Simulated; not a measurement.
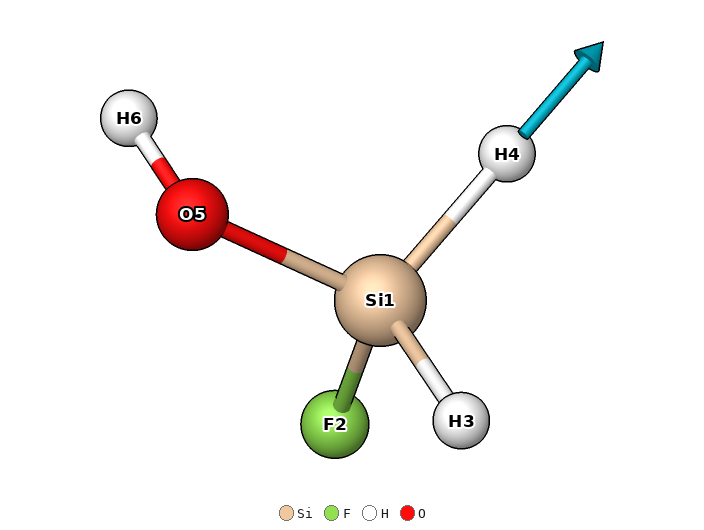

The arrows show one normal mode. Harmonic vibrations computed with RKS PBE0-D4/def2-TZVP at a stationary point of the same level.

What kind of motion is it?

Mostly Si–H stretching.

Estimate its harmonic wavenumber.

2243 cm⁻¹; it is mode 10 of 12 counted from the lowest.

The PBE0-D4/def2-TZVP vibrational analysis behind this (6 atoms in its input) took 31 s of wall time on 2 threads (processor not recorded). The program was a development build.
